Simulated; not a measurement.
**Molecular dynamics of C₄H₈B₂ (part 1 of 4)**

System: C₄H₈B₂, SMILES BCBCC#C.
Method: RKS PBE0-D4/STO-3G.

It belongs to a series of runs on one base structure; here: dynamics from the start. Figures and captions count atoms from 1; the log counts them from 0 in places.

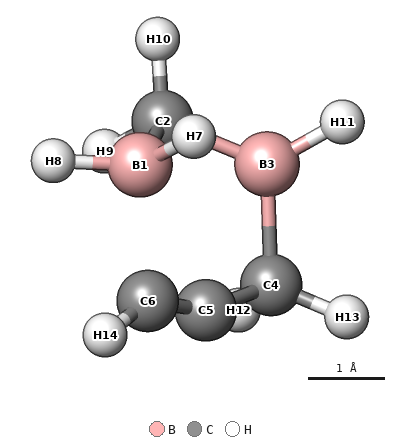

*The structure as given in the input (ball-and-stick view, seen at a tilt; atoms are numbered from 1 in the order of the input).*

Key numbers

| quantity | value |
| --- | --- |
| outcome | finished |
| mean temperature over the second half | 449 K |
| trajectory | 250 steps, 125 fs |
| ensemble | nve |
| temperature in the input | 1000.0 K |
| time step | 0.5 fs |
| potential energy (last step) | −5552.9656 eV |
| mean-field energy (last step) | −5552.6936 eV |
| largest force (length of the vector) (last step) | 4.543 eV/Å |
| hardware | 1 thread of Intel Xeon (Granite Rapids), 12 GiB of memory available, shared host |
| wall time | 4.8 min |
| peak memory | 0.12 GiB |

So short a trajectory is not equilibrated.

The input
```yaml
crystal:
  periodic: [false, false, false]
  atoms:
    - { symbol: B, position_ang: [-0.050956, -1.338493, -0.035576] }
    - { symbol: C, position_ang: [0.739487, -0.400361, 1.08073] }
    - { symbol: B, position_ang: [1.101224, 0.749671, 0.165503] }
    - { symbol: C, position_ang: [-0.150003, 1.682187, -0.286158] }
    - { symbol: C, position_ang: [-1.035374, 0.58772, -0.691037] }
    - { symbol: C, position_ang: [-1.477068, -0.560919, -0.876506] }
    - { symbol: H, position_ang: [0.590339, -1.70862, -0.943456] }
    - { symbol: H, position_ang: [-0.698481, -2.145807, 0.523762] }
    - { symbol: H, position_ang: [0.027838, -0.180126, 1.883885] }
    - { symbol: H, position_ang: [1.579766, -0.981627, 1.473647] }
    - { symbol: H, position_ang: [2.116109, 0.870913, -0.410768] }
    - { symbol: H, position_ang: [-0.585125, 2.258518, 0.546389] }
    - { symbol: H, position_ang: [0.079668, 2.350749, -1.129011] }
    - { symbol: H, position_ang: [-2.250325, -1.213105, -1.272505] }
basis:
  gaussian: { orbitals: STO-3G }
hamiltonian:
  xc: pbe0
  dispersion: d4
md:
  timestep: 0.5
  n_steps: 250
  ensemble: nve
  temperature: 1000.0
  initial_velocities: maxwell_boltzmann
  seed: 880876
scf:
  lower_state_search: "off"
```

Launched with:
```bash
dft run input.yaml --threads 1 --pin off --max-ram 2048MiB --backend cpu --events-out ev --progress --plain --runs-dir out
```

What the program printed
```
Engine: dft, x86_64-unknown-linux-gnu
Functional definition: PBE0
  parameter a = 0.25
  parameter kappa = 0.804
  parameter beta = 0.06672455060314922
  exchange = (1 - a)*pbe_x(kappa = kappa, mu = beta*pi^2/3) + a*exact_x
  correlation = pbe_c(beta = beta)
these checks for a lower state are left out or cut short: stability, starts, cluster_reference, orbital_swaps, neighbouring_geometries, increment
584 factors; integrals over basis functions are off by at most 2.4e-5 eV
mean field evaluation 1: about -5552.9011 eV, gradient 1.6e1 eV
mean field evaluation 2: about -5551.7711 eV, gradient 2.7e1 eV
mean field evaluation 4: about -5553.8044 eV, gradient 1.4e0 eV
mean field evaluation 8: about -5553.6849 eV, gradient 3.3e-2 eV
mean field -5553.68485691 eV, -204.0941540687 hartree, gradient 6.6e-6 eV, S^2 0.000000; 0 other end points of the search recorded, 0 dependent functions left out
the calculation of the forces begins
reference -5553.68487608 eV, -204.0941547732 hartree; 21, 21 occupied and 17, 17 virtual orbitals, 584 factors
md step     0: t =     0.00 fs  T =  1000.0 K  F+E_penalty+E_count = -5553.95680477 eV  E_kin = 1.551120 eV  conserved = -5552.40568478 eV  (13 SCF iters)
these checks for a lower state are left out or cut short: stability, starts, cluster_reference, orbital_swaps, neighbouring_geometries, increment
584 factors; integrals over basis functions are off by at most 2.4e-5 eV
mean field evaluation 16: about -5553.7653 eV, gradient 1.1e0 eV
mean field -5553.64573497 eV, -204.0927163638 hartree, gradient 2.5e-6 eV, S^2 0.000000; 0 other end points of the search recorded, 0 dependent functions left out
the calculation of the forces begins
reference -5553.64575414 eV, -204.0927170685 hartree; 21, 21 occupied and 17, 17 virtual orbitals, 584 factors
md step     1: t =     0.50 fs  T =   975.3 K  F+E_penalty+E_count = -5553.91769508 eV  E_kin = 1.512875 eV  conserved = -5552.40482003 eV  (20 SCF iters, 3 dispersion substeps)
[... from here on the SCF iterations and repeated set-up lines of each step are left out, up to the last step ...]
md step     2: t =     1.00 fs  T =   909.0 K  F+E_penalty+E_count = -5553.81288814 eV  E_kin = 1.409932 eV  conserved = -5552.40295638 eV  (20 SCF iters, 3 dispersion substeps)
md step     3: t =     1.50 fs  T =   819.0 K  F+E_penalty+E_count = -5553.67118815 eV  E_kin = 1.270333 eV  conserved = -5552.40085522 eV  (20 SCF iters, 3 dispersion substeps)
md step     4: t =     2.00 fs  T =   726.3 K  F+E_penalty+E_count = -5553.52573143 eV  E_kin = 1.126639 eV  conserved = -5552.39909270 eV  (20 SCF iters, 3 dispersion substeps)
md step     5: t =     2.50 fs  T =   649.0 K  F+E_penalty+E_count = -5553.40466596 eV  E_kin = 1.006659 eV  conserved = -5552.39800702 eV  (20 SCF iters, 3 dispersion substeps)
md step     6: t =     3.00 fs  T =   598.1 K  F+E_penalty+E_count = -5553.32546272 eV  E_kin = 0.927719 eV  conserved = -5552.39774392 eV  (20 SCF iters, 3 dispersion substeps)
md step     7: t =     3.50 fs  T =   576.4 K  F+E_penalty+E_count = -5553.29240053 eV  E_kin = 0.894094 eV  conserved = -5552.39830668 eV  (20 SCF iters, 3 dispersion substeps)
md step     8: t =     4.00 fs  T =   578.3 K  F+E_penalty+E_count = -5553.29652848 eV  E_kin = 0.896955 eV  conserved = -5552.39957346 eV  (20 SCF iters, 3 dispersion substeps)
md step     9: t =     4.50 fs  T =   590.9 K  F+E_penalty+E_count = -5553.31787593 eV  E_kin = 0.916618 eV  conserved = -5552.40125843 eV  (20 SCF iters, 3 dispersion substeps)
md step    10: t =     5.00 fs  T =   598.0 K  F+E_penalty+E_count = -5553.33044871 eV  E_kin = 0.927613 eV  conserved = -5552.40283587 eV  (20 SCF iters, 3 dispersion substeps)
md step    11: t =     5.50 fs  T =   584.9 K  F+E_penalty+E_count = -5553.31085783 eV  E_kin = 0.907298 eV  conserved = -5552.40355971 eV  (20 SCF iters, 3 dispersion substeps)
md step    12: t =     6.00 fs  T =   546.1 K  F+E_penalty+E_count = -5553.24984761 eV  E_kin = 0.847087 eV  conserved = -5552.40276041 eV  (20 SCF iters, 3 dispersion substeps)
md step    13: t =     6.50 fs  T =   490.8 K  F+E_penalty+E_count = -5553.16178003 eV  E_kin = 0.761307 eV  conserved = -5552.40047284 eV  (20 SCF iters, 3 dispersion substeps)
md step    14: t =     7.00 fs  T =   441.6 K  F+E_penalty+E_count = -5553.08289240 eV  E_kin = 0.684996 eV  conserved = -5552.39789594 eV  (20 SCF iters, 3 dispersion substeps)
md step    15: t =     7.50 fs  T =   422.8 K  F+E_penalty+E_count = -5553.05262985 eV  E_kin = 0.655824 eV  conserved = -5552.39680582 eV  (20 SCF iters, 3 dispersion substeps)
md step    16: t =     8.00 fs  T =   444.5 K  F+E_penalty+E_count = -5553.08748529 eV  E_kin = 0.689458 eV  conserved = -5552.39802686 eV  (20 SCF iters, 3 dispersion substeps)
md step    17: t =     8.50 fs  T =   495.4 K  F+E_penalty+E_count = -5553.16903033 eV  E_kin = 0.768381 eV  conserved = -5552.40064900 eV  (20 SCF iters, 3 dispersion substeps)
md step    18: t =     9.00 fs  T =   550.6 K  F+E_penalty+E_count = -5553.25703068 eV  E_kin = 0.854073 eV  conserved = -5552.40295816 eV  (20 SCF iters, 3 dispersion substeps)
md step    19: t =     9.50 fs  T =   587.3 K  F+E_penalty+E_count = -5553.31486368 eV  E_kin = 0.911036 eV  conserved = -5552.40382808 eV  (20 SCF iters, 3 dispersion substeps)
md step    20: t =    10.00 fs  T =   595.7 K  F+E_penalty+E_count = -5553.32719796 eV  E_kin = 0.924017 eV  conserved = -5552.40318103 eV  (20 SCF iters, 3 dispersion substeps)
md step    21: t =    10.50 fs  T =   580.6 K  F+E_penalty+E_count = -5553.30215650 eV  E_kin = 0.900528 eV  conserved = -5552.40162881 eV  (20 SCF iters, 3 dispersion substeps)
md step    22: t =    11.00 fs  T =   556.1 K  F+E_penalty+E_count = -5553.26249206 eV  E_kin = 0.862529 eV  conserved = -5552.39996267 eV  (20 SCF iters, 3 dispersion substeps)
md step    23: t =    11.50 fs  T =   538.0 K  F+E_penalty+E_count = -5553.23338768 eV  E_kin = 0.834563 eV  conserved = -5552.39882513 eV  (20 SCF iters, 3 dispersion substeps)
md step    24: t =    12.00 fs  T =   537.5 K  F+E_penalty+E_count = -5553.23224971 eV  E_kin = 0.833692 eV  conserved = -5552.39855750 eV  (20 SCF iters, 3 dispersion substeps)
md step    25: t =    12.50 fs  T =   557.0 K  F+E_penalty+E_count = -5553.26309333 eV  E_kin = 0.863914 eV  conserved = -5552.39917931 eV  (20 SCF iters, 3 dispersion substeps)
md step    26: t =    13.00 fs  T =   590.3 K  F+E_penalty+E_count = -5553.31607679 eV  E_kin = 0.915642 eV  conserved = -5552.40043494 eV  (20 SCF iters, 3 dispersion substeps)
md step    27: t =    13.50 fs  T =   625.1 K  F+E_penalty+E_count = -5553.37152463 eV  E_kin = 0.969651 eV  conserved = -5552.40187314 eV  (20 SCF iters, 3 dispersion substeps)
md step    28: t =    14.00 fs  T =   647.4 K  F+E_penalty+E_count = -5553.40717942 eV  E_kin = 1.004240 eV  conserved = -5552.40293926 eV  (20 SCF iters, 3 dispersion substeps)
md step    29: t =    14.50 fs  T =   647.2 K  F+E_penalty+E_count = -5553.40702058 eV  E_kin = 1.003890 eV  conserved = -5552.40313079 eV  (20 SCF iters, 3 dispersion substeps)
md step    30: t =    15.00 fs  T =   623.2 K  F+E_penalty+E_count = -5553.36892803 eV  E_kin = 0.966656 eV  conserved = -5552.40227171 eV  (20 SCF iters, 3 dispersion substeps)
md step    31: t =    15.50 fs  T =   584.3 K  F+E_penalty+E_count = -5553.30699929 eV  E_kin = 0.906246 eV  conserved = -5552.40075320 eV  (20 SCF iters, 3 dispersion substeps)
md step    32: t =    16.00 fs  T =   545.3 K  F+E_penalty+E_count = -5553.24524435 eV  E_kin = 0.845841 eV  conserved = -5552.39940339 eV  (20 SCF iters, 3 dispersion substeps)
md step    33: t =    16.50 fs  T =   519.6 K  F+E_penalty+E_count = -5553.20495547 eV  E_kin = 0.806031 eV  conserved = -5552.39892427 eV  (21 SCF iters, 3 dispersion substeps)
md step    34: t =    17.00 fs  T =   512.3 K  F+E_penalty+E_count = -5553.19400666 eV  E_kin = 0.794584 eV  conserved = -5552.39942290 eV  (21 SCF iters, 3 dispersion substeps)
md step    35: t =    17.50 fs  T =   518.6 K  F+E_penalty+E_count = -5553.20493625 eV  E_kin = 0.804474 eV  conserved = -5552.40046274 eV  (21 SCF iters, 3 dispersion substeps)
md step    36: t =    18.00 fs  T =   528.7 K  F+E_penalty+E_count = -5553.22142226 eV  E_kin = 0.820015 eV  conserved = -5552.40140754 eV  (20 SCF iters, 3 dispersion substeps)
md step    37: t =    18.50 fs  T =   532.7 K  F+E_penalty+E_count = -5553.22807526 eV  E_kin = 0.826303 eV  conserved = -5552.40177243 eV  (21 SCF iters, 3 dispersion substeps)
md step    38: t =    19.00 fs  T =   526.5 K  F+E_penalty+E_count = -5553.21806436 eV  E_kin = 0.816610 eV  conserved = -5552.40145474 eV  (20 SCF iters, 3 dispersion substeps)
md step    39: t =    19.50 fs  T =   512.1 K  F+E_penalty+E_count = -5553.19501716 eV  E_kin = 0.794302 eV  conserved = -5552.40071509 eV  (20 SCF iters, 3 dispersion substeps)
md step    40: t =    20.00 fs  T =   496.1 K  F+E_penalty+E_count = -5553.16938100 eV  E_kin = 0.769440 eV  conserved = -5552.39994059 eV  (20 SCF iters, 3 dispersion substeps)
md step    41: t =    20.50 fs  T =   485.6 K  F+E_penalty+E_count = -5553.15259059 eV  E_kin = 0.753161 eV  conserved = -5552.39942912 eV  (20 SCF iters, 3 dispersion substeps)
md step    42: t =    21.00 fs  T =   485.4 K  F+E_penalty+E_count = -5553.15230375 eV  E_kin = 0.752974 eV  conserved = -5552.39932933 eV  (20 SCF iters, 3 dispersion substeps)
md step    43: t =    21.50 fs  T =   496.5 K  F+E_penalty+E_count = -5553.16984882 eV  E_kin = 0.770171 eV  conserved = -5552.39967807 eV  (20 SCF iters, 3 dispersion substeps)
md step    44: t =    22.00 fs  T =   515.2 K  F+E_penalty+E_count = -5553.19955744 eV  E_kin = 0.799133 eV  conserved = -5552.40042439 eV  (20 SCF iters, 3 dispersion substeps)
md step    45: t =    22.50 fs  T =   534.0 K  F+E_penalty+E_count = -5553.22971049 eV  E_kin = 0.828315 eV  conserved = -5552.40139512 eV  (20 SCF iters, 3 dispersion substeps)
md step    46: t =    23.00 fs  T =   543.7 K  F+E_penalty+E_count = -5553.24554374 eV  E_kin = 0.843303 eV  conserved = -5552.40224065 eV  (20 SCF iters, 3 dispersion substeps)
md step    47: t =    23.50 fs  T =   536.7 K  F+E_penalty+E_count = -5553.23490855 eV  E_kin = 0.832435 eV  conserved = -5552.40247363 eV  (20 SCF iters, 3 dispersion substeps)
md step    48: t =    24.00 fs  T =   511.8 K  F+E_penalty+E_count = -5553.19566052 eV  E_kin = 0.793925 eV  conserved = -5552.40173564 eV  (20 SCF iters, 3 dispersion substeps)
md step    49: t =    24.50 fs  T =   477.2 K  F+E_penalty+E_count = -5553.14051150 eV  E_kin = 0.740263 eV  conserved = -5552.40024866 eV  (20 SCF iters, 3 dispersion substeps)
md step    50: t =    25.00 fs  T =   447.5 K  F+E_penalty+E_count = -5553.09301134 eV  E_kin = 0.694076 eV  conserved = -5552.39893566 eV  (20 SCF iters, 3 dispersion substeps)
md step    51: t =    25.50 fs  T =   435.2 K  F+E_penalty+E_count = -5553.07369762 eV  E_kin = 0.674998 eV  conserved = -5552.39869939 eV  (20 SCF iters, 3 dispersion substeps)
md step    52: t =    26.00 fs  T =   443.2 K  F+E_penalty+E_count = -5553.08692813 eV  E_kin = 0.687405 eV  conserved = -5552.39952348 eV  (20 SCF iters, 3 dispersion substeps)
md step    53: t =    26.50 fs  T =   464.2 K  F+E_penalty+E_count = -5553.12069616 eV  E_kin = 0.720040 eV  conserved = -5552.40065606 eV  (20 SCF iters, 3 dispersion substeps)
md step    54: t =    27.00 fs  T =   487.1 K  F+E_penalty+E_count = -5553.15715146 eV  E_kin = 0.755621 eV  conserved = -5552.40153074 eV  (20 SCF iters, 3 dispersion substeps)
md step    55: t =    27.50 fs  T =   502.5 K  F+E_penalty+E_count = -5553.18142746 eV  E_kin = 0.779372 eV  conserved = -5552.40205546 eV  (20 SCF iters, 3 dispersion substeps)
md step    56: t =    28.00 fs  T =   504.1 K  F+E_penalty+E_count = -5553.18408780 eV  E_kin = 0.781869 eV  conserved = -5552.40221844 eV  (20 SCF iters, 3 dispersion substeps)
md step    57: t =    28.50 fs  T =   489.9 K  F+E_penalty+E_count = -5553.16184185 eV  E_kin = 0.759952 eV  conserved = -5552.40188954 eV  (20 SCF iters, 3 dispersion substeps)
md step    58: t =    29.00 fs  T =   463.1 K  F+E_penalty+E_count = -5553.11932066 eV  E_kin = 0.718294 eV  conserved = -5552.40102710 eV  (20 SCF iters, 3 dispersion substeps)
md step    59: t =    29.50 fs  T =   431.6 K  F+E_penalty+E_count = -5553.06936460 eV  E_kin = 0.669484 eV  conserved = -5552.39988070 eV  (20 SCF iters, 3 dispersion substeps)
md step    60: t =    30.00 fs  T =   406.3 K  F+E_penalty+E_count = -5553.02910498 eV  E_kin = 0.630181 eV  conserved = -5552.39892407 eV  (20 SCF iters, 3 dispersion substeps)
md step    61: t =    30.50 fs  T =   396.0 K  F+E_penalty+E_count = -5553.01279529 eV  E_kin = 0.614196 eV  conserved = -5552.39859900 eV  (20 SCF iters, 3 dispersion substeps)
md step    62: t =    31.00 fs  T =   403.7 K  F+E_penalty+E_count = -5553.02519114 eV  E_kin = 0.626129 eV  conserved = -5552.39906236 eV  (20 SCF iters, 3 dispersion substeps)
md step    63: t =    31.50 fs  T =   424.9 K  F+E_penalty+E_count = -5553.05923513 eV  E_kin = 0.659137 eV  conserved = -5552.40009850 eV  (20 SCF iters, 3 dispersion substeps)
md step    64: t =    32.00 fs  T =   450.1 K  F+E_penalty+E_count = -5553.09938628 eV  E_kin = 0.698166 eV  conserved = -5552.40122043 eV  (20 SCF iters, 3 dispersion substeps)
md step    65: t =    32.50 fs  T =   468.8 K  F+E_penalty+E_count = -5553.12911705 eV  E_kin = 0.727242 eV  conserved = -5552.40187469 eV  (20 SCF iters, 3 dispersion substeps)
md step    66: t =    33.00 fs  T =   475.6 K  F+E_penalty+E_count = -5553.13936050 eV  E_kin = 0.737665 eV  conserved = -5552.40169584 eV  (20 SCF iters, 3 dispersion substeps)
md step    67: t =    33.50 fs  T =   472.6 K  F+E_penalty+E_count = -5553.13382946 eV  E_kin = 0.733047 eV  conserved = -5552.40078201 eV  (20 SCF iters, 3 dispersion substeps)
md step    68: t =    34.00 fs  T =   468.9 K  F+E_penalty+E_count = -5553.12712339 eV  E_kin = 0.727333 eV  conserved = -5552.39979027 eV  (20 SCF iters, 3 dispersion substeps)
md step    69: t =    34.50 fs  T =   474.0 K  F+E_penalty+E_count = -5553.13469634 eV  E_kin = 0.735168 eV  conserved = -5552.39952825 eV  (20 SCF iters, 3 dispersion substeps)
md step    70: t =    35.00 fs  T =   490.5 K  F+E_penalty+E_count = -5553.16102702 eV  E_kin = 0.760817 eV  conserved = -5552.40021033 eV  (20 SCF iters, 3 dispersion substeps)
md step    71: t =    35.50 fs  T =   512.7 K  F+E_penalty+E_count = -5553.19651162 eV  E_kin = 0.795283 eV  conserved = -5552.40122844 eV  (20 SCF iters, 3 dispersion substeps)
md step    72: t =    36.00 fs  T =   531.4 K  F+E_penalty+E_count = -5553.22610863 eV  E_kin = 0.824297 eV  conserved = -5552.40181151 eV  (20 SCF iters, 3 dispersion substeps)
md step    73: t =    36.50 fs  T =   540.8 K  F+E_penalty+E_count = -5553.24057005 eV  E_kin = 0.838816 eV  conserved = -5552.40175356 eV  (19 SCF iters, 3 dispersion substeps)
md step    74: t =    37.00 fs  T =   540.6 K  F+E_penalty+E_count = -5553.23991259 eV  E_kin = 0.838505 eV  conserved = -5552.40140744 eV  (19 SCF iters, 3 dispersion substeps)
md step    75: t =    37.50 fs  T =   533.6 K  F+E_penalty+E_count = -5553.22877687 eV  E_kin = 0.827617 eV  conserved = -5552.40115987 eV  (19 SCF iters, 3 dispersion substeps)
md step    76: t =    38.00 fs  T =   522.1 K  F+E_penalty+E_count = -5553.21087415 eV  E_kin = 0.809802 eV  conserved = -5552.40107198 eV  (19 SCF iters, 3 dispersion substeps)
md step    77: t =    38.50 fs  T =   507.2 K  F+E_penalty+E_count = -5553.18776779 eV  E_kin = 0.786788 eV  conserved = -5552.40097996 eV  (19 SCF iters, 3 dispersion substeps)
md step    78: t =    39.00 fs  T =   490.1 K  F+E_penalty+E_count = -5553.16094629 eV  E_kin = 0.760170 eV  conserved = -5552.40077596 eV  (19 SCF iters, 3 dispersion substeps)
```
